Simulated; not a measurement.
# Geometry relaxation, with input and output: MoF₆ (charge +1)

- system: MoF₆ (molybdenum hexafluoride), charge +1, multiplicity 2
- method: HF/STO-3G, UHF

The geometry was optimised with HF/STO-3G. Figures and captions count atoms from 1; the log counts them from 0 in places.

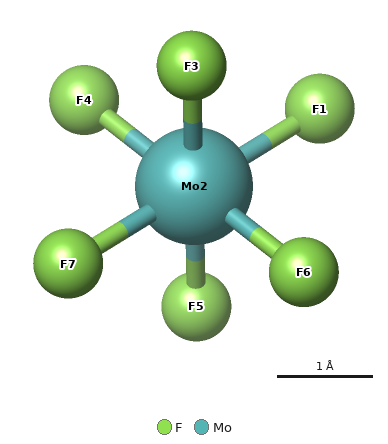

**Figure 1.** The starting structure (ball-and-stick view, seen at a tilt; atoms are numbered from 1 in the order of the input). Sticks mark near contacts. Bond lengths as drawn: F–Mo 1.76 Å.

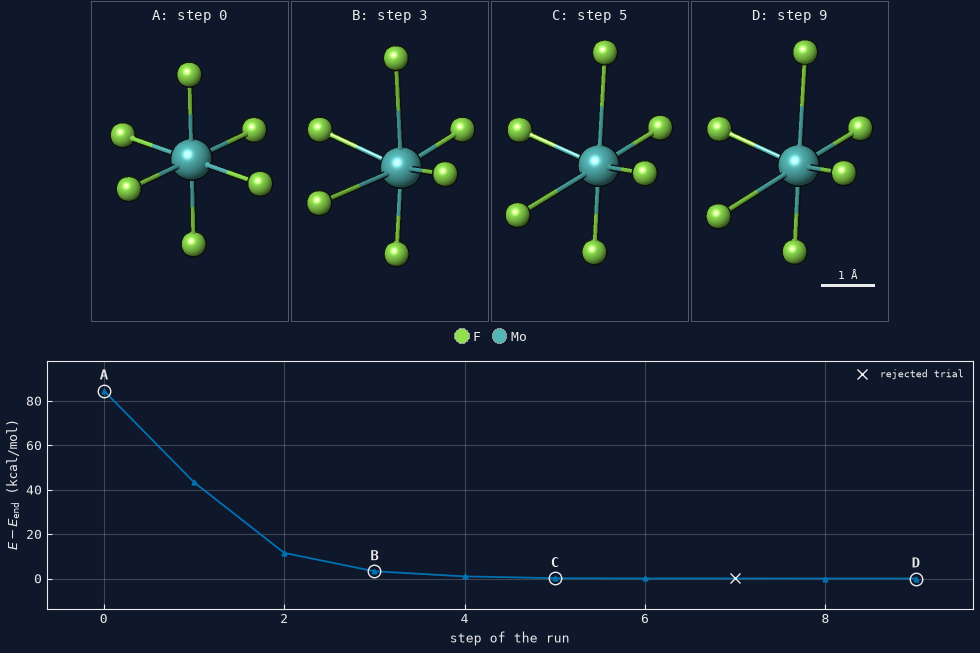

**Figure 2.** Frames of the relaxation (ball-and-stick view, seen at a tilt) above the curves, on which the letters mark them (the first geometry is step 0 here and step 1 in the log).

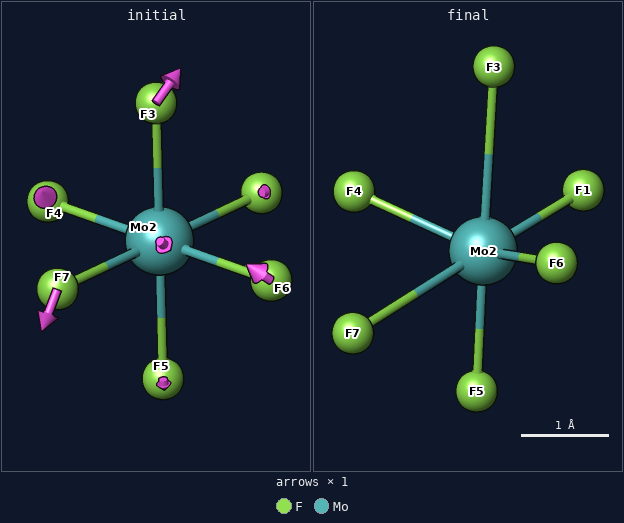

**Figure 3.** Before (left) and after (right) the relaxation, at one scale (ball-and-stick view, seen at a tilt). The pink arrows give the displacements, at true length. The largest moves after the best rigid fit, 0.55 Å, are those of F3 and F7. Largest moves by element: F 0.55 Å, Mo 0.28 Å. Distances before and after: Mo2–F3 1.758 → 2.274 Å, Mo2–F4 1.758 → 1.724 Å, F1–Mo2 1.758 → 1.739 Å. Among the angles that change: F4–Mo2–F6 180.0° → 135.3°, F1–Mo2–F4 90.0° → 104.0°, F3–Mo2–F4 90.0° → 76.3°. The energy falls by 84.7 kcal/mol in 9 geometry steps. Largest force component: 14 eV/Å at the start, 0.0037 eV/Å at the end. The line search rejected the trial step at point 7 (counted from 0) and went back. (Atoms are counted from 1 in the order of the input.)

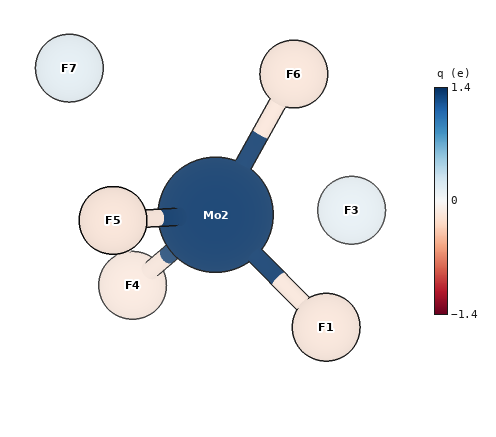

**Figure 4.** Mulliken charges, as the colour of each atom (ball-and-stick view, seen at a tilt; atoms are numbered from 1 in the order of the input). By element: F −0.17 to +0.16 and Mo +1.36 e.

The input that produced these results follows, with the program's output.

The input
```yaml
crystal:
  periodic: [false, false, false]
  atoms:
    - {symbol: F, position_ang: [-0.895163, -0.040737, 1.512383]}
    - {symbol: Mo, position_ang: [0.000000, 0.000002, 0.000003]}
    - {symbol: F, position_ang: [1.372588, -0.760665, 0.792251]}
    - {symbol: F, position_ang: [-0.635865, -1.584309, -0.419408]}
    - {symbol: F, position_ang: [-1.372896, 0.760580, -0.791795]}
    - {symbol: F, position_ang: [0.636149, 1.584326, 0.418936]}
    - {symbol: F, position_ang: [0.895186, 0.040803, -1.512360]}
basis:
  gaussian:
    orbitals: STO-3G
hamiltonian:
  xc: hf
total_charge: 1
magnetization:
  spin_polarized: true
  initial_magnetization: 1
relax: {}
```

Run as:
```bash
dft run molecule.yaml --threads 1 --pin off --max-ram 3480MiB --events-out events.jsonl --progress --plain --runs-dir runs
```

What the program printed
```
The last accepted step is kept in runs//last_step.txt (removed where the run ends without a failure and the disk answers)
Functional definition: HF
  name "HF"
  exchange = exact_x
  correlation = 0
846 factors; integrals over basis functions are off by at most 5.4e-5 eV
mean field evaluation 1: about -123087.8125 eV, gradient 4.9e1 eV
mean field evaluation 2: about -123087.9509 eV, gradient 4.9e1 eV
mean field evaluation 4: about -123103.9331 eV, gradient 3.4e0 eV
mean field evaluation 8: about -123104.1474 eV, gradient 8.6e-2 eV
mean field evaluation 16: about -123095.2477 eV, gradient 1.6e1 eV
mean field evaluation 32: about -123103.0604 eV, gradient 8.7e0 eV
mean field evaluation 64: about -123102.8108 eV, gradient 9.0e0 eV
mean field evaluation 96: about -123103.6089 eV, gradient 4.0e0 eV
mean field evaluation 128: about -123104.3922 eV, gradient 5.1e-4 eV
mean field evaluation 160: about -123104.1252 eV, gradient 6.1e-1 eV
mean field evaluation 192: about -123101.7818 eV, gradient 2.0e0 eV
mean field evaluation 224: about -123097.8986 eV, gradient 4.3e0 eV
mean field evaluation 256: about -123099.4956 eV, gradient 3.4e0 eV
mean field evaluation 288: about -123099.5652 eV, gradient 3.6e0 eV
mean field evaluation 320: about -123104.5682 eV, gradient 8.7e-1 eV
mean field evaluation 352: about -123104.4063 eV, gradient 9.5e-1 eV
mean field evaluation 384: about -123104.2135 eV, gradient 1.2e0 eV
mean field evaluation 416: about -123103.8354 eV, gradient 1.1e0 eV
mean field evaluation 448: about -123103.5391 eV, gradient 1.7e-1 eV
mean field evaluation 480: about -123103.0804 eV, gradient 4.7e-1 eV
mean field evaluation 512: about -123091.4785 eV, gradient 3.7e1 eV
mean field evaluation 544: about -123090.3328 eV, gradient 3.7e1 eV
mean field -123104.59594973 eV, -4524.0104578605 hartree, gradient 6.1e-6 eV, S^2 1.170232; 4 other end points of the search recorded, 0 dependent functions left out
the calculation of the forces begins
reference -123104.59594973 eV, -4524.0104578605 hartree; 48, 47 occupied and 9, 10 virtual orbitals, 846 factors
WARN: the results are in doubt because the forces break the atoms' symmetry
relax step   1: F+E_penalty+E_count = -123104.59594973 eV  Δ(F+E_penalty+E_count) = +0.000e0 eV  max|allowed force component| = 1.374e1 eV/Å  Δτ_max = 0.0000 Å  (977 SCF iters, accepted)
these checks for a lower state are left out or cut short: starts, cluster_reference, orbital_swaps, neighbouring_geometries, increment
846 factors; integrals over basis functions are off by at most 5.5e-5 eV
mean field -123106.38615281 eV, -4524.0762466102 hartree, gradient 8.2e-6 eV, S^2 1.458511; 1 other end points of the search recorded, 0 dependent functions left out
[... from here on the field's lines of each further geometry are left out, up to the last ...]
relax step   2: F+E_penalty+E_count = -123106.38615281 eV  Δ(F+E_penalty+E_count) = -1.790e0 eV  max|allowed force component| = 6.197e0 eV/Å  Δτ_max = 0.0924 Å  (137 SCF iters, accepted)
relax step   3: F+E_penalty+E_count = -123107.76669681 eV  Δ(F+E_penalty+E_count) = -1.381e0 eV  max|allowed force component| = 1.915e0 eV/Å  Δτ_max = 0.1593 Å  (112 SCF iters, accepted)
relax step   4: F+E_penalty+E_count = -123108.12567919 eV  Δ(F+E_penalty+E_count) = -3.590e-1 eV  max|allowed force component| = 1.569e0 eV/Å  Δτ_max = 0.1955 Å  (315 SCF iters, accepted)
relax step   5: F+E_penalty+E_count = -123108.22559811 eV  Δ(F+E_penalty+E_count) = -9.992e-2 eV  max|allowed force component| = 6.209e-1 eV/Å  Δτ_max = 0.0955 Å  (279 SCF iters, accepted)
relax step   6: F+E_penalty+E_count = -123108.26056153 eV  Δ(F+E_penalty+E_count) = -3.496e-2 eV  max|allowed force component| = 3.365e-1 eV/Å  Δτ_max = 0.1481 Å  (155 SCF iters, accepted)
relax step   7: F+E_penalty+E_count = -123108.26605217 eV  Δ(F+E_penalty+E_count) = -5.491e-3 eV  max|allowed force component| = 6.882e-2 eV/Å  Δτ_max = 0.0241 Å  (144 SCF iters, accepted)
relax step   8: F+E_penalty+E_count = -123108.26492315 eV  Δ(F+E_penalty+E_count) = +1.129e-3 eV  max|allowed force component| = 1.728e-1 eV/Å  Δτ_max = 0.0293 Å  (79 SCF iters, rejected (line search))
relax step   9: F+E_penalty+E_count = -123108.26687140 eV  Δ(F+E_penalty+E_count) = -8.192e-4 eV  max|allowed force component| = 3.482e-2 eV/Å  Δτ_max = 0.0117 Å  (82 SCF iters, accepted)
the calculation of the forces begins
reference -123108.26689735 eV, -4524.1453626974 hartree; 48, 47 occupied and 9, 10 virtual orbitals, 846 factors
relax step  10: F+E_penalty+E_count = -123108.26689735 eV  Δ(F+E_penalty+E_count) = -2.595e-5 eV  max|allowed force component| = 3.654e-3 eV/Å  Δτ_max = 0.0013 Å  (81 SCF iters, accepted)
846 factors; integrals over basis functions are off by at most 5.4e-5 eV
mean field evaluation 704: about -123108.2162 eV, gradient 1.3e-3 eV
mean field evaluation 736: about -123049.2667 eV, gradient 7.0e1 eV
mean field evaluation 768: about -123108.0947 eV, gradient 3.4e0 eV
mean field evaluation 800: about -123107.4560 eV, gradient 3.2e-3 eV
mean field evaluation 832: about -123108.2665 eV, gradient 2.6e-2 eV
mean field evaluation 864: about -123108.2149 eV, gradient 9.9e-1 eV
mean field evaluation 896: about -123108.2161 eV, gradient 1.0e0 eV
mean field evaluation 928: about -123107.2889 eV, gradient 4.5e0 eV
mean field evaluation 960: about -123100.0647 eV, gradient 3.9e1 eV
mean field evaluation 992: about -123094.4072 eV, gradient 2.7e1 eV
mean field evaluation 1024: about -123103.6387 eV, gradient 2.4e0 eV
mean field evaluation 1056: about -123108.2208 eV, gradient 4.9e-2 eV
mean field evaluation 1088: about -123108.2157 eV, gradient 1.2e-1 eV
mean field evaluation 1120: about -123102.3916 eV, gradient 2.0e1 eV
mean field evaluation 1152: about -123107.5070 eV, gradient 8.8e-2 eV
mean field -123108.26689735 eV, -4524.1453626974 hartree, gradient 6.8e-6 eV, S^2 1.744416; 9 other end points of the search recorded, 0 dependent functions left out
the calculation of the forces begins
reference -123108.26689735 eV, -4524.1453626974 hartree; 48, 47 occupied and 9, 10 virtual orbitals, 846 factors
Total energy: -123108.26689735 eV, -4524.1453626974 hartree
Atom 0 at    -0.998730    -0.032226     1.645443 Å, force     0.000429    -0.000333    -0.003653 eV/Å
Atom 1 at    -0.251233     0.079742     0.079801 Å, force    -0.003192     0.001013     0.001011 eV/Å
Atom 2 at     1.378844    -0.903975     1.322483 Å, force     0.001112    -0.000511     0.001202 eV/Å
Atom 3 at    -0.230260    -1.546617    -0.490323 Å, force    -0.000768    -0.000827     0.000516 eV/Å
Atom 4 at    -1.516419     0.830543    -0.846549 Å, force     0.002392    -0.000562     0.002758 eV/Å
Atom 5 at     0.923289     1.326647     0.270198 Å, force    -0.000346     0.001181    -0.000160 eV/Å
Atom 6 at     0.694509     0.245885    -1.981043 Å, force     0.000374     0.000040    -0.001674 eV/Å
Dipole moment:     0.325491    -0.103312    -0.103386 e Å
```

Trajectory as extended XYZ (Å, eV, eV/Å), 10 frames, from step=1 to step=10
```
7
Properties=species:S:1:pos:R:3:forces:R:3 step=1 energy=-123104.59595
F    -0.8952   -0.0407    1.5124    0.9271  -0.1590  -0.8063
Mo    0.0000    0.0000    0.0000  -13.7422   4.3630   4.3609
F     1.3726   -0.7607    0.7923    6.0651  -3.2284   2.9988
F    -0.6359   -1.5843   -0.4194    1.1687   0.8410   0.0506
F    -1.3729    0.7606   -0.7918    1.1265  -0.4930   0.1545
F     0.6361    1.5843    0.4189    0.3055  -1.3091  -0.5184
F     0.8952    0.0408   -1.5124    4.1493  -0.0146  -6.2401
7
Properties=species:S:1:pos:R:3:forces:R:3 step=2 energy=-123106.38615
F    -0.9169   -0.0409    1.5460    0.0370  -0.0765   0.2329
Mo   -0.0843    0.0268    0.0268   -6.1971   1.9672   1.9675
F     1.4335   -0.7948    0.8287    2.6521  -1.4468   1.4443
F    -0.6080   -1.5684   -0.4197    0.9742  -0.1061  -0.2386
F    -1.4050    0.7779   -0.8083   -0.0583   0.0834  -0.2264
F     0.6464    1.5563    0.4071    0.8295  -0.4665  -0.3339
F     0.9344    0.0431   -1.5806    1.7626   0.0453  -2.8457
7
Properties=species:S:1:pos:R:3:forces:R:3 step=3 energy=-123107.76670
F    -0.9983   -0.0293    1.6257    0.1127   0.0420  -0.3299
Mo   -0.2196    0.0697    0.0697   -1.9147   0.6075   0.6093
F     1.4727   -0.8393    0.9376    0.7610  -0.4873   0.6873
F    -0.4560   -1.5942   -0.4600    0.8733   1.5946   0.3737
F    -1.5074    0.8246   -0.8297    0.2273  -0.1498   0.2214
F     0.7824    1.4906    0.3561   -0.4597  -1.7260  -0.5048
F     0.9263    0.0778   -1.6994    0.4000   0.1191  -1.0570
7
Properties=species:S:1:pos:R:3:forces:R:3 step=4 energy=-123108.12568
F    -1.0689   -0.0143    1.6760    0.0855  -0.0282  -0.0231
Mo   -0.3359    0.1066    0.1067    1.5688  -0.4977  -0.4991
F     1.4875   -0.8839    1.0837   -0.0618  -0.0258   0.1912
F    -0.2682   -1.5441   -0.4814   -0.3090   1.4046   0.5524
F    -1.5887    0.8578   -0.8318    0.0847  -0.0260  -0.0303
F     0.8920    1.3461    0.2833   -1.2394  -0.9131  -0.0607
F     0.8823    0.1317   -1.8365   -0.1288   0.0862  -0.1304
7
Properties=species:S:1:pos:R:3:forces:R:3 step=5 energy=-123108.22560
F    -1.0336   -0.0257    1.6657   -0.0217  -0.0036   0.1177
Mo   -0.3024    0.0960    0.0961    0.6209  -0.1970  -0.1973
F     1.4615   -0.8975    1.1747   -0.1357   0.0488   0.1113
F    -0.2739   -1.5306   -0.4756   -0.1108   0.0542   0.0021
F    -1.5538    0.8470   -0.8438   -0.0746   0.0341  -0.0870
F     0.8780    1.3389    0.2837   -0.1034   0.0138   0.0659
F     0.8242    0.1720   -1.9007   -0.1748   0.0497  -0.0127
7
Properties=species:S:1:pos:R:3:forces:R:3 step=6 energy=-123108.26056
F    -0.9921   -0.0412    1.6513   -0.0105   0.0159  -0.0807
Mo   -0.2536    0.0805    0.0806   -0.3365   0.1067   0.1070
F     1.3999   -0.8940    1.3093   -0.0544  -0.0151  -0.0308
F    -0.2572   -1.5385   -0.4942    0.1128  -0.3016  -0.0739
F    -1.5104    0.8355   -0.8564    0.0271  -0.0212   0.0753
F     0.9032    1.3335    0.2891    0.2734   0.1790  -0.0488
F     0.7102    0.2242   -1.9795   -0.0119   0.0361   0.0518
7
Properties=species:S:1:pos:R:3:forces:R:3 step=7 energy=-123108.26605
F    -0.9922   -0.0318    1.6494   -0.0198   0.0115  -0.0160
Mo   -0.2523    0.0801    0.0801   -0.0663   0.0210   0.0211
F     1.3820   -0.9092    1.3146   -0.0038   0.0173  -0.0024
F    -0.2405   -1.5471   -0.4851    0.0422  -0.0390  -0.0382
F    -1.5144    0.8274   -0.8532   -0.0108  -0.0018   0.0257
F     0.9140    1.3334    0.2712    0.0688   0.0038   0.0029
F     0.7035    0.2473   -1.9770   -0.0104  -0.0129   0.0069
7
Properties=species:S:1:pos:R:3:forces:R:3 step=8 energy=-123108.26492 accepted=F
F    -0.9992   -0.0271    1.6465    0.0281  -0.0046  -0.0319
Mo   -0.2511    0.0797    0.0797   -0.0889   0.0282   0.0283
F     1.3714   -0.9121    1.3418   -0.0174   0.0267  -0.0264
F    -0.2157   -1.5430   -0.4900   -0.0438  -0.1728  -0.0633
F    -1.5200    0.8267   -0.8463    0.0380  -0.0164   0.0110
F     0.9309    1.3160    0.2628    0.0956   0.1563   0.0469
F     0.6836    0.2598   -1.9946   -0.0117  -0.0175   0.0355
7
Properties=species:S:1:pos:R:3:forces:R:3 step=9 energy=-123108.26687
F    -0.9982   -0.0314    1.6463   -0.0079  -0.0011   0.0078
Mo   -0.2524    0.0801    0.0802    0.0348  -0.0111  -0.0111
F     1.3794   -0.9042    1.3218   -0.0033   0.0002   0.0002
F    -0.2305   -1.5460   -0.4909   -0.0043   0.0046   0.0054
F    -1.5169    0.8297   -0.8475   -0.0088   0.0063  -0.0025
F     0.9231    1.3262    0.2709   -0.0082  -0.0006  -0.0015
F     0.6954    0.2457   -1.9808   -0.0024   0.0016   0.0016
7
Properties=species:S:1:pos:R:3:forces:R:3 step=10 energy=-123108.26690
F    -0.9987   -0.0322    1.6454    0.0004  -0.0003  -0.0037
Mo   -0.2512    0.0797    0.0798   -0.0032   0.0010   0.0010
F     1.3788   -0.9040    1.3225    0.0011  -0.0005   0.0012
F    -0.2303   -1.5466   -0.4903   -0.0008  -0.0008   0.0005
F    -1.5164    0.8305   -0.8465    0.0024  -0.0006   0.0028
F     0.9233    1.3266    0.2702   -0.0003   0.0012  -0.0002
F     0.6945    0.2459   -1.9810    0.0004   0.0000  -0.0017
```

Results in brief

| quantity | value |
| --- | --- |
| outcome | converged |
| total energy | −4524.145363 hartree |
| basis functions | 57 |
| largest force | 0.004 eV/Å |
| ⟨S²⟩ | 1.744 |
| SCF solution under orbital rotations | stable |
| hardware | 1 thread of Arm Neoverse V2, 24 GiB of memory available, shared host |
| wall time | 3.4 min |
| peak memory | 0.35 GiB |

⟨S²⟩ is 1.74 against 0.75 for a pure state: the solution is spin-contaminated.
